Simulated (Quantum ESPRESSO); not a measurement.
# MoTe₂: electron bands

A single layer of MoTe₂ with a hexagonal cell, 3.6 Å from its lowest to its highest nuclei; a = 3.560 Å in the plane. The bands below were computed with PBE in Quantum ESPRESSO (a plane-wave cutoff of 1197 eV). Dots are the computed points. Zero is the top of the valence band.

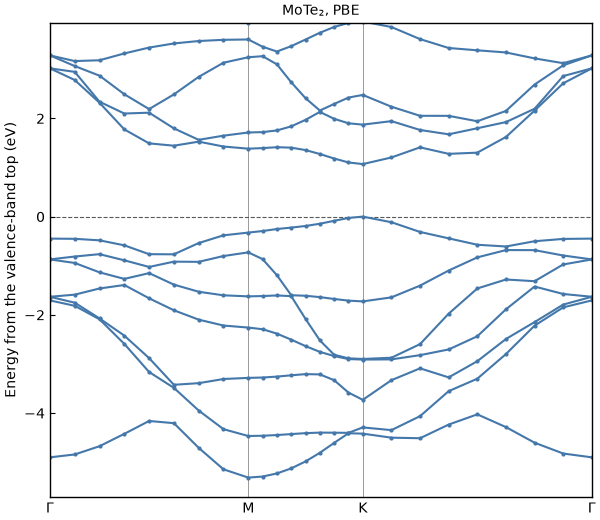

Both band edges lie at K on this path. The gap is 1.07 eV and direct on this path, to within 0.01 eV. The top valence bands (7 of them) reach down to −5.3 eV. Gaps from PBE tend to fall short of measured ones, often by a third or more. Spin–orbit coupling is left out.

| point | highest filled (eV) | lowest empty (eV) | difference (eV) |
| --- | --- | --- | --- |
| Γ | −0.45 | 3.02 | 3.47 |
| M | −0.33 | 1.38 | 1.71 |
| K | 0.00 | 1.07 | 1.07 |

Wall times in the study that this comes from, which may hold more runs than are used here (Quantum ESPRESSO's pw.x, PBE, Te2Mo, 3 atoms, cutoff 88 Ry), all on 4 MPI ranks of Arm Neoverse V1, shared host:

| run | k-mesh | wall time |
| --- | --- | --- |
| SCF | 12×12×1 | 87 s |
| bands at fixed density | – | 20 s |

Each time is that of one step. Some steps read the files of earlier runs, which need not all be listed here.

[This study's Quantum ESPRESSO runs used version 7.5.]
